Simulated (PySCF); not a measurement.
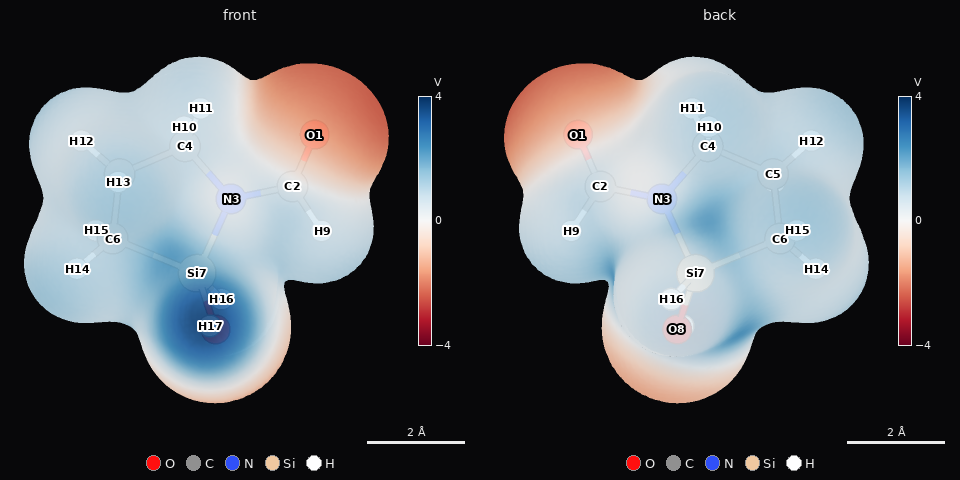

The picture shows: C4H9NO2Si. The electrostatic potential painted on the density surface at 0.004 e/bohr³, seen from the front and from behind; red is negative and blue positive.

Geometry: GFN2-xTB.

All numbers below come from PySCF, PBE0/pcSseg-1, SCF density, gas phase, non-relativistic.

```xyz
17

O     2.5353   -1.6895   -0.8045
C     2.1546   -0.6541   -0.3160
N     0.8869   -0.3500    0.0138
C    -0.1615   -1.3363   -0.1976
C    -1.4494   -0.5661   -0.4699
C    -1.5124    0.5968    0.5284
Si    0.3006    1.1300    0.7470
O     0.8334    2.4582   -0.0106
H     2.8368    0.1878   -0.0950
H    -0.2650   -1.9498    0.7034
H     0.1239   -1.9878   -1.0259
H    -2.3147   -1.2240   -0.3887
H    -1.4172   -0.1717   -1.4876
H    -2.1770    1.3823    0.1738
H    -1.9226    0.2450    1.4742
H     0.7935    1.3399    2.0964
H     0.7478    2.6014   -0.9510
```

**Describe the electrostatic potential map.**

The most negative region (about −2.3 V) lies over O1, the most positive (about +3.5 V) over H17. O1 is a likely acceptor of a hydrogen bond.

**How polar is the molecule by this calculation?**

Its dipole moment is 3.95 D.

Time and hardware: the PBE0/pcSseg-1 NMR shielding run behind this (17 atoms in its input) took 61 s on one thread of Intel Xeon at 2.7 GHz, with a peak memory of 0.84 GiB. The host was shared with other jobs.
